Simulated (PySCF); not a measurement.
## Run report: SiH₄O₄, geometry relaxation

- system: SiH₄O₄ (monosilicic acid)
- method: PBE0-D3(BJ)/ma-def2-SVP geometry optimisation, gas phase (PySCF 2.14.0)

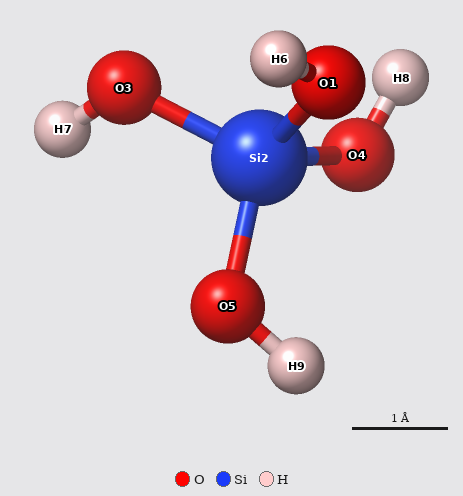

**Figure 1.** The input geometry (ball-and-stick view, seen at a tilt; atoms are numbered from 1 in the order of the input). Bond lengths as drawn: H–O 0.95 Å and O–Si 1.62 Å.

Input file
```
{"job": {"xc": "PBE0", "basis": "ma-def2-SVP", "d3": "d3bj", "grid": 1, "kind": "geom"}, "charge": 0, "multiplicity": 1}
O     -0.142445     0.849058    -1.383247
Si     0.002311     0.000523    -0.005101
O     -1.011787     0.678333     1.068133
O     -0.314584    -1.548862    -0.377914
O      1.479411     0.023203     0.671642
H     -0.178551     1.799280    -1.329527
H     -0.924621     0.442237     1.986664
H     -1.052347    -1.736756    -0.950281
H      2.169735    -0.495028     0.269273
```

The first line tells a small driver script what to run in PySCF; the rest is the geometry in Å.

Run on 1 CPU thread, shared host.

Command:
```bash
OMP_NUM_THREADS=1 python <driver script> task.json out
```

Output
```
step   0  E = -592.25440332  max force = 0.015509
step   1  E = -592.25643778  max force = 0.000826
step   2  E = -592.25647604  max force = 0.000209
step   3  E = -592.25649549  max force = 0.000438
step   4  E = -592.25649069  max force = 0.000295
step   5  E = -592.25648675  max force = 0.000205
step   6  E = -592.25648872  max force = 0.000204
step   7  E = -592.25649048  max force = 0.000151
optimisation converged
```

Trajectory as extended XYZ (Å, eV, eV/Å), 8 frames, from step=0 to step=7
```
9
Properties=species:S:1:pos:R:3:forces:R:3 step=0 energy=-16116.06319
O    -0.1424    0.8491   -1.3833   -0.0463   0.0539  -0.7975
Si    0.0023    0.0005   -0.0051    0.0047  -0.0006  -0.0066
O    -1.0118    0.6783    1.0681   -0.6274   0.4780   0.1920
O    -0.3146   -1.5489   -0.3779    0.1362  -0.7949   0.0638
O     1.4794    0.0232    0.6716    0.5220   0.2578   0.5481
H    -0.1785    1.7993   -1.3295   -0.0341   0.4507   0.0136
H    -0.9246    0.4422    1.9867    0.0427  -0.0919   0.4411
H    -1.0523   -1.7368   -0.9503   -0.3330  -0.0963  -0.2831
H     2.1697   -0.4950    0.2693    0.3352  -0.2565  -0.1714
9
Properties=species:S:1:pos:R:3:forces:R:3 step=1 energy=-16116.11855
O    -0.1424    0.8646   -1.4043   -0.0005   0.0211   0.0074
Si    0.0027    0.0006   -0.0054    0.0000   0.0003   0.0007
O    -1.0261    0.6907    1.0854    0.0115  -0.0060   0.0210
O    -0.3232   -1.5724   -0.3849   -0.0184   0.0052  -0.0205
O     1.5032    0.0193    0.6821    0.0101  -0.0190  -0.0092
H    -0.2019    1.8218   -1.3298   -0.0076  -0.0425   0.0123
H    -0.9083    0.4607    2.0120    0.0125   0.0088  -0.0409
H    -1.0542   -1.7403   -0.9874    0.0346   0.0226   0.0143
H     2.1817   -0.5310    0.2793   -0.0421   0.0094   0.0149
9
Properties=species:S:1:pos:R:3:forces:R:3 step=2 energy=-16116.11959
O    -0.1416    0.8695   -1.4012    0.0086  -0.0025   0.0082
Si    0.0027    0.0006   -0.0054   -0.0008  -0.0014   0.0002
O    -1.0217    0.6939    1.0876    0.0029  -0.0069  -0.0070
O    -0.3261   -1.5692   -0.3951   -0.0038   0.0107   0.0023
O     1.5010    0.0079    0.6870   -0.0073   0.0015  -0.0043
H    -0.2148    1.8245   -1.3187   -0.0078  -0.0036   0.0064
H    -0.8914    0.4705    2.0135    0.0088   0.0031  -0.0025
H    -1.0471   -1.7266   -1.0112    0.0071   0.0077  -0.0067
H     2.1703   -0.5570    0.2905   -0.0078  -0.0086   0.0034
9
Properties=species:S:1:pos:R:3:forces:R:3 step=3 energy=-16116.12012
O    -0.1300    0.8946   -1.3862    0.0101  -0.0035   0.0006
Si    0.0028    0.0008   -0.0054   -0.0007  -0.0010  -0.0008
O    -1.0117    0.6936    1.0967   -0.0041  -0.0032  -0.0113
O    -0.3416   -1.5559   -0.4309    0.0012   0.0036   0.0097
O     1.4956   -0.0303    0.6977   -0.0073   0.0077  -0.0003
H    -0.2418    1.8432   -1.2793   -0.0011   0.0217  -0.0026
H    -0.8488    0.4883    2.0214   -0.0043  -0.0028   0.0225
H    -1.0312   -1.6822   -1.0882   -0.0135  -0.0091  -0.0150
H     2.1378   -0.6382    0.3211    0.0198  -0.0134  -0.0029
9
Properties=species:S:1:pos:R:3:forces:R:3 step=4 energy=-16116.11999
O    -0.1203    0.9112   -1.3769    0.0054  -0.0012  -0.0008
Si    0.0030    0.0013   -0.0057    0.0005  -0.0006   0.0001
O    -1.0093    0.6893    1.1015   -0.0020   0.0001  -0.0069
O    -0.3508   -1.5483   -0.4490    0.0006   0.0020   0.0033
O     1.4938   -0.0485    0.7006   -0.0038   0.0026   0.0027
H    -0.2386    1.8578   -1.2600    0.0022   0.0152  -0.0011
H    -0.8431    0.4824    2.0254   -0.0056  -0.0051   0.0144
H    -1.0316   -1.6632   -1.1177   -0.0107  -0.0059  -0.0083
H     2.1279   -0.6680    0.3290    0.0134  -0.0071  -0.0035
9
Properties=species:S:1:pos:R:3:forces:R:3 step=5 energy=-16116.11988
O    -0.0975    0.9434   -1.3584   -0.0044   0.0058  -0.0014
Si    0.0038    0.0023   -0.0065    0.0004  -0.0001   0.0007
O    -1.0079    0.6786    1.1088    0.0036   0.0049   0.0048
O    -0.3683   -1.5331   -0.4826   -0.0001  -0.0009  -0.0105
O     1.4901   -0.0816    0.7064    0.0035  -0.0093   0.0072
H    -0.2130    1.8884   -1.2242    0.0065  -0.0059   0.0033
H    -0.8500    0.4551    2.0306   -0.0046  -0.0063  -0.0088
H    -1.0423   -1.6296   -1.1614    0.0008   0.0049   0.0071
H     2.1161   -0.7096    0.3346   -0.0058   0.0068  -0.0023
9
Properties=species:S:1:pos:R:3:forces:R:3 step=6 energy=-16116.11994
O    -0.0895    0.9528   -1.3527   -0.0051   0.0036  -0.0005
Si    0.0042    0.0026   -0.0065   -0.0007   0.0000   0.0004
O    -1.0088    0.6749    1.1100    0.0051   0.0063   0.0044
O    -0.3728   -1.5285   -0.4928    0.0032  -0.0012  -0.0105
O     1.4884   -0.0912    0.7095    0.0008  -0.0091   0.0072
H    -0.2002    1.8977   -1.2131    0.0062  -0.0065   0.0039
H    -0.8571    0.4424    2.0306   -0.0038  -0.0060  -0.0098
H    -1.0475   -1.6191   -1.1717    0.0009   0.0062   0.0067
H     2.1140   -0.7175    0.3340   -0.0067   0.0068  -0.0020
9
Properties=species:S:1:pos:R:3:forces:R:3 step=7 energy=-16116.11998
O    -0.0896    0.9524   -1.3529   -0.0033   0.0016   0.0007
Si    0.0044    0.0026   -0.0064   -0.0003  -0.0003   0.0000
O    -1.0088    0.6751    1.1097    0.0042   0.0063   0.0004
O    -0.3725   -1.5286   -0.4926    0.0047   0.0000  -0.0078
O     1.4885   -0.0909    0.7098   -0.0035  -0.0068   0.0069
H    -0.1989    1.8971   -1.2126    0.0052  -0.0012   0.0021
H    -0.8582    0.4409    2.0299   -0.0038  -0.0060  -0.0030
H    -1.0481   -1.6180   -1.1707   -0.0017   0.0031   0.0032
H     2.1140   -0.7165    0.3331   -0.0015   0.0033  -0.0026
```

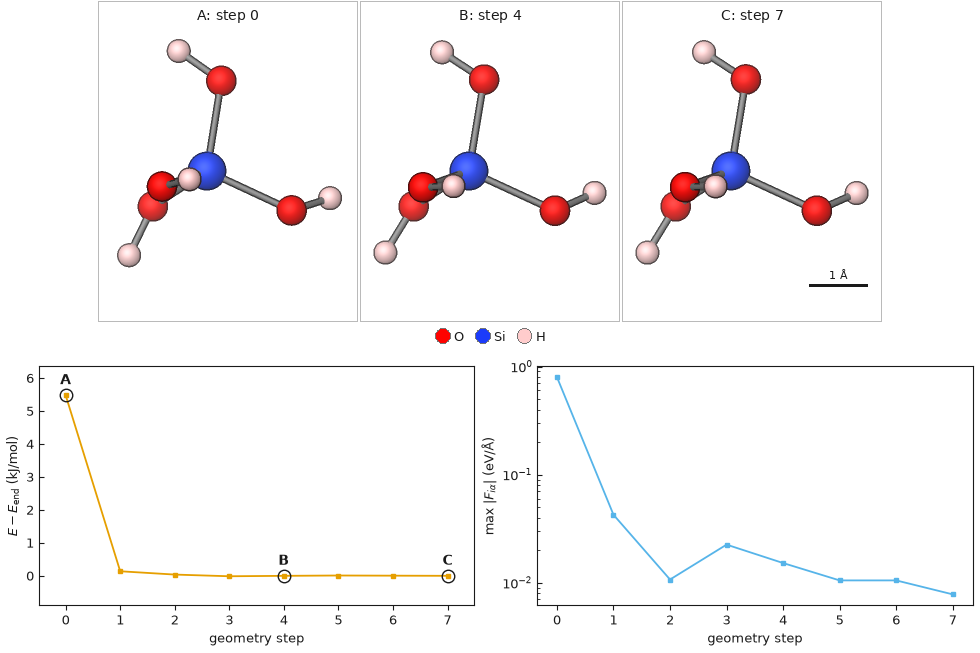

**Figure 2.** Frames of the relaxation (ball-and-stick view, seen at a tilt) above the curves, on which the letters mark them (steps are counted from 0).

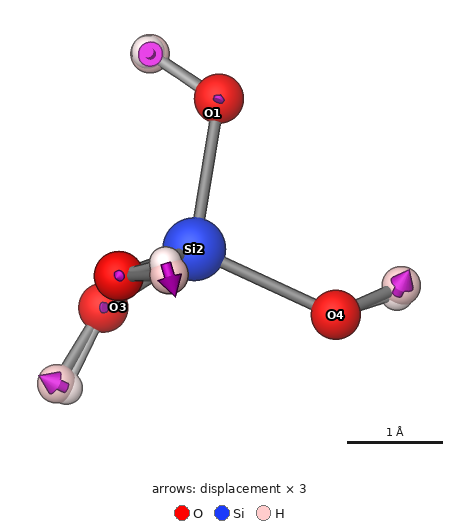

**Figure 3.** Start (faint) and end (solid) with the displacements as pink arrows, magnified 3 times (ball-and-stick view, seen at a tilt). The two geometries are laid on each other by the best rigid fit. After 7 geometry steps the energy has fallen by 5.48 kJ/mol. The largest force component goes from 0.8 to 0.0078 eV/Å. The largest moves after the best rigid fit, 0.13 Å, are those of H6 and H9. Largest moves by element: H 0.13 Å, O 0.03 Å. Si stays in place. Among the contacts that change: O1–Si2 1.625 → 1.650 Å, O1–H6 0.952 → 0.961 Å. (Atoms are counted from 1 in the order of the input.)

Key numbers

- outcome: converged
- total energy: −592.256490 hartree
- dipole moment: 0.02 D
- point group: S4
- wall time: 14 s
- peak memory: 0.45 GiB

Hardware used: one thread of AMD EPYC 9R45. The machine was shared with other jobs.
